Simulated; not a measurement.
## Electronic structure of OSeSi (SMILES O=[Si]=[Se]) in real space

```yaml
atoms:
  - { symbol: O, position_ang: [0.0000, 0.0000, -1.6994] }
  - { symbol: Se, position_ang: [0.0000, 0.0000, 1.8765] }
  - { symbol: Si, position_ang: [0.0000, 0.0000, -0.1772] }
```

Geometry: PBE0-D3(BJ)/pcseg-1.

All numbers below come from isolated molecule in a Gaussian basis; Kohn-Sham density functional theory, functional PBE0.

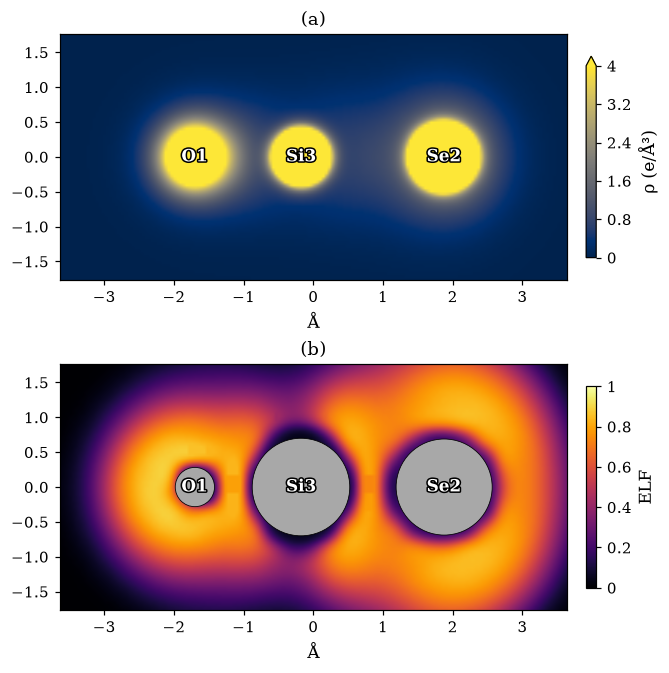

Figure 1. (a) electron density; (b) ELF on a plane that holds the molecular axis. Grey discs cover the atomic cores in the ELF map.

Interpret the plot.

Atoms in the plane: O, Se and Si.
Si–O (1.52 Å): ρ is about 1.5 e/Å³ halfway; the ELF peaks at about 0.80 in the valence shell of O, 0.6 Å from its nucleus, and is about 0.35 at the midpoint.
Si–Se (2.05 Å): ρ at the midpoint is about 0.88 e/Å³; the ELF peaks at about 0.75 between the atoms.
The ELF also peaks beside Se2 and O1, away from the bonds: lone-pair regions.

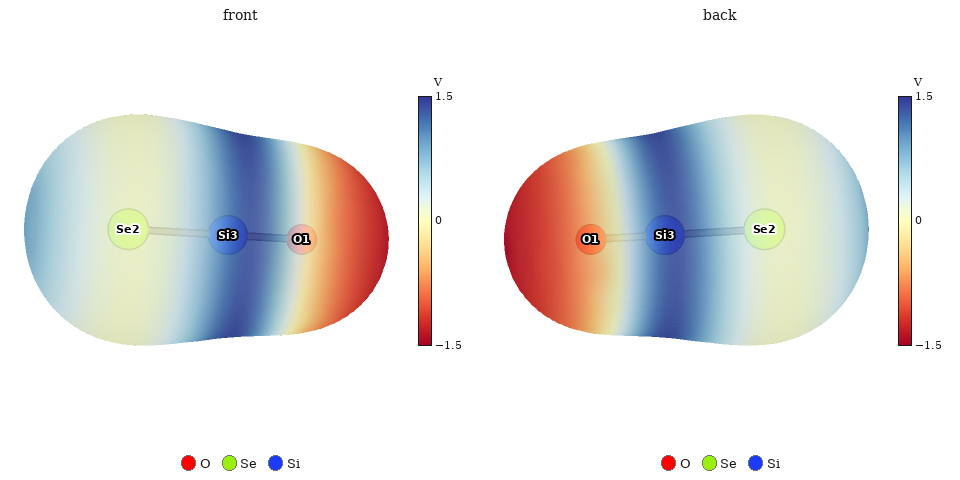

Figure 2. The electrostatic potential painted on the density surface at 0.001 e/bohr³, seen from the front and from behind; the colour scale runs from red (negative) to blue (positive).

Which sites attract a positive test charge, and which a negative one?

A positive charge is drawn to the negative regions and a negative charge to the positive ones. The most negative region (about −1.4 V) lies over O1, the most positive (about +1.4 V) over Si3. O1 is a likely acceptor of a hydrogen bond.

How polar is the molecule by this calculation?

Its dipole moment is 2.06 D.

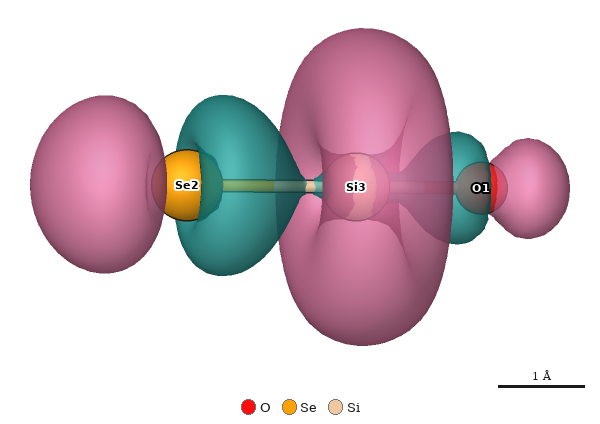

Figure 3. One frontier orbital at ±0.1 Å⁻³ᐟ² (teal and pink are the two phases), seen from one side.

Which orbital is it: HOMO or LUMO?

The LUMO, at −2.96 eV. Its weight (Hirshfeld) is mainly on Si3 (about 55 %), Se2 (about 30 %) and O1 (about 15 %); it is of σ type.

The run behind this (3 atoms in its input) took 2.6 s (wall time) on one thread of Intel Xeon 6975P-C (Granite Rapids). Launch command: `dft run input.yaml --threads 1 --pin off --max-ram 2610MiB --events-out events.jsonl --progress --plain --runs-dir runs`. The host was shared with other jobs. The program was a development build.
